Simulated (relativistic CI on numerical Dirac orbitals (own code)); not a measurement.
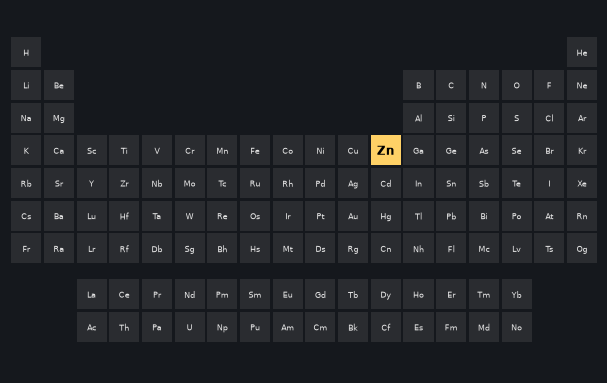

Fig. 1: The place of zinc in the periodic table.

# Relativistic CI calculation for Zn²⁺

- system: Zn²⁺.
- method: Dirac-Coulomb-Breit CI, KLI orbitals optimised for each configuration, model QED (radiative potential, 1s self-energy scaled to tabulated hydrogen-like ionisation energies), numerical settings as typed (relativistic CI on numerical Dirac orbitals, in-house)

### Input
```
atom Zn  Z=30  charge=2  electrons=28
nucleus A=64  rms_radius_fm=3.9283
hamiltonian dirac-coulomb  breit=on  qed=on  c_scale=0.2
orbitals kli  potential=per-configuration
slater_scale 1
correlation none
mixing on
grid step=0.0125 r_max=49.7
scf mixing=0.4 start=green max_iterations=66 tolerance=2e-08 node_fill=0.05
configurations
  [Ar] 3d10
  [Ar] 3d9 4s
  [Ar] 3d9 4p
  [Ar] 3d8 4s2
  [Ar] 3d9 4d
end
```

Launched within a batch (the task file carries these settings):
```bash
python <driver script> task.json out
```

The program writes its results to a structured record and prints no log; tables and figures of this report are taken from that record.

### What the run reported

| quantity | value |
| --- | --- |
| outcome | not converged |
| hardware | 1 CPU thread, shared host |

### Diagnosis

This input holds a deliberate fault: speed of light. The run did not meet its convergence test, so its last values are not results. Limits: SCF of 1s2 2s2 2p6 3s2 3p6 3d10 stopped: an orbital could not be found.
